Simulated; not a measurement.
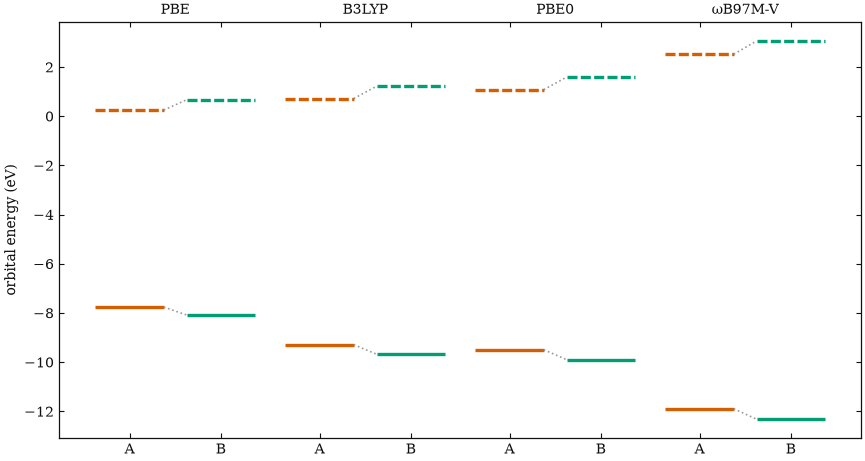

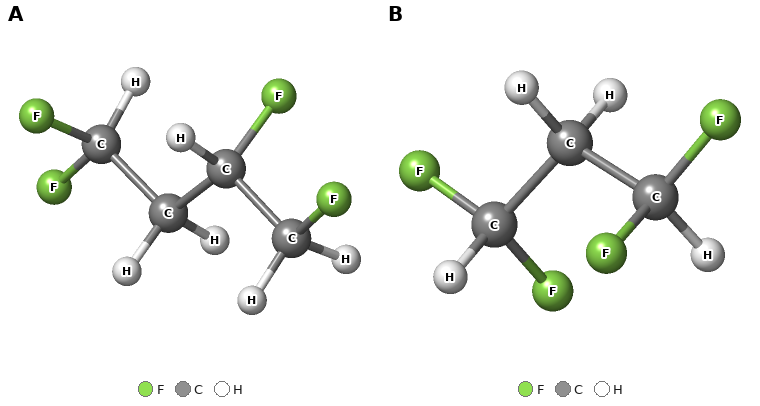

One change: A, C₄H₆F₄ (SMILES FC[C@@H](F)CC(F)F), becomes B, C₃H₄F₄ (SMILES FC(F)CC(F)F). CH₂F (bound through C) on C is replaced by F. HOMO (solid) and LUMO (dashed) computed in def2-TZVPP at PBE0-D4/def2-TZVP geometries, both minima by their frequencies, gas phase. Empty levels above zero depend strongly on the basis.

What does the change do to HOMO and LUMO?

PBE: the HOMO falls by 0.32 eV, the LUMO rises by 0.42 eV, and the separation goes from 8.01 to 8.75 eV. B3LYP: the HOMO falls by 0.39 eV, the LUMO rises by 0.50 eV, and the separation goes from 10.01 to 10.90 eV. PBE0: the HOMO falls by 0.40 eV, the LUMO rises by 0.51 eV, and the separation goes from 10.57 to 11.49 eV. ωB97M-V: the HOMO falls by 0.42 eV, the LUMO rises by 0.54 eV, and the separation goes from 14.42 to 15.38 eV.

Do the functionals agree on the effect?

They agree on the direction for both levels; the HOMO shift lies between −0.42 and −0.32 eV and the LUMO shift between 0.42 and 0.54 eV, while the separations themselves differ by up to 6.6 eV between functionals.

Caveats: one conformer of each flexible molecule.
